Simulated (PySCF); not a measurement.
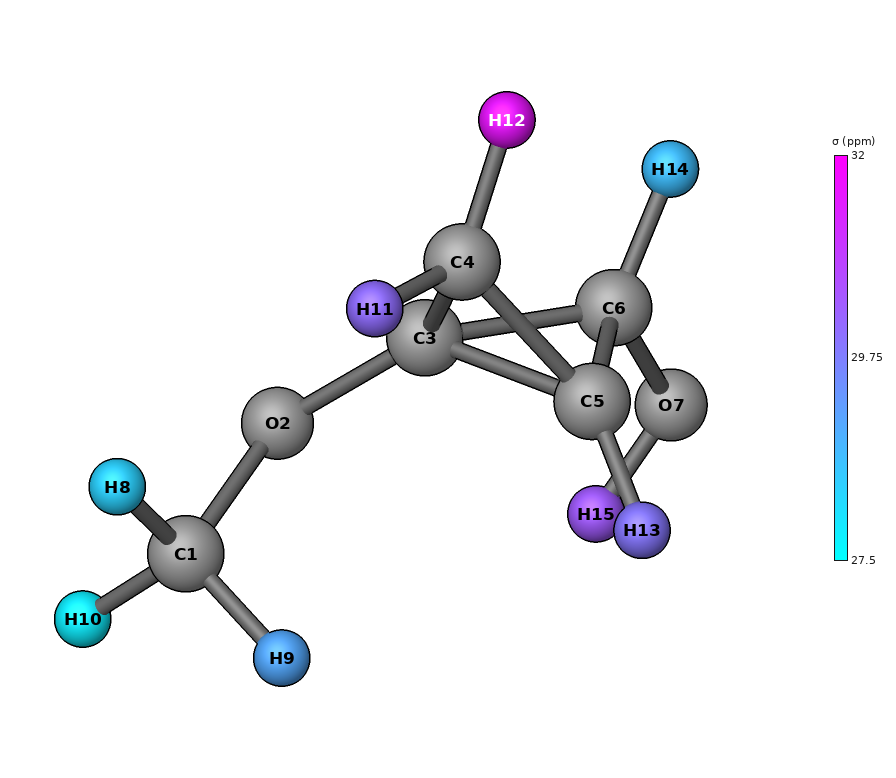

Atoms are coloured by their isotropic NMR shieldings (H only, the others grey). Geometry: an end point of a reaction path computed with GFN2-xTB. Method: GIAO PBE0/pcSseg-1 NMR shielding, non-relativistic, gas phase (PySCF 2.14.0).

List the isotropic NMR shieldings of the H atoms.

```csv
atom,σ (ppm)
H8,28.31
H9,29.01
H10,27.81
H11,30.06
H12,31.61
H13,29.88
H14,28.63
H15,30.37
```

The PBE0/pcSseg-1 NMR shielding run behind this (15 atoms in its input) took 15 s (wall time) on one thread of Intel Xeon Platinum 8488C, with a peak memory of 0.8 GiB. The host was shared with other jobs, which can slow a run.
